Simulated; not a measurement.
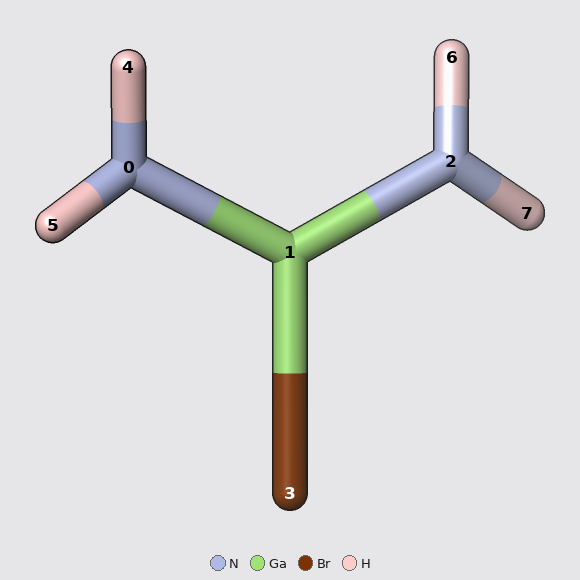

Starting geometry of the run. Atoms are numbered from 0, in the order of the input.

Input:

```yaml
crystal:
  periodic: [false, false, false]
  atoms:
    - {symbol: N, position_ang: [-1.060877, 0.687679, -1.060816]}
    - {symbol: Ga, position_ang: [-0.261342, -0.267308, 0.250462]}
    - {symbol: N, position_ang: [1.505564, -0.232907, 0.634548]}
    - {symbol: Br, position_ang: [-1.591050, -1.627313, 1.524894]}
    - {symbol: H, position_ang: [-0.612404, 1.482159, -1.485340]}
    - {symbol: H, position_ang: [-2.063134, 0.775120, -1.074546]}
    - {symbol: H, position_ang: [2.182317, 0.123574, -0.019261]}
    - {symbol: H, position_ang: [1.900926, -0.941004, 1.230059]}
basis:
  gaussian: {orbitals: def2-SVP}
magnetization: {spin_polarized: true, initial_magnetization: 0}
hamiltonian: {xc: {name: PBE}}
correlation: {method: rpa}
md: {timestep: 2 fs, n_steps: 30, ensemble: nve, temperature: 1500, initial_velocities: maxwell_boltzmann, seed: 998}
```

Command:

```sh
dft run in.yaml --threads 4 --pin off --events-out ev --progress --plain --max-ram 10444MiB
```

Output:

```
Error: forces are implemented only for Hartree–Fock and Kohn–Sham states of molecules, for MP2, coupled cluster and FCI on these and for active spaces without a correction or with SC-NEVPT2: ask for no forces
```

The input was rejected before any iteration.

Cost: the run behind this (8 atoms in its input) lasted 0.05 s of wall time on 4 threads of Arm Neoverse V1. The host was shared, and the program was a development build.
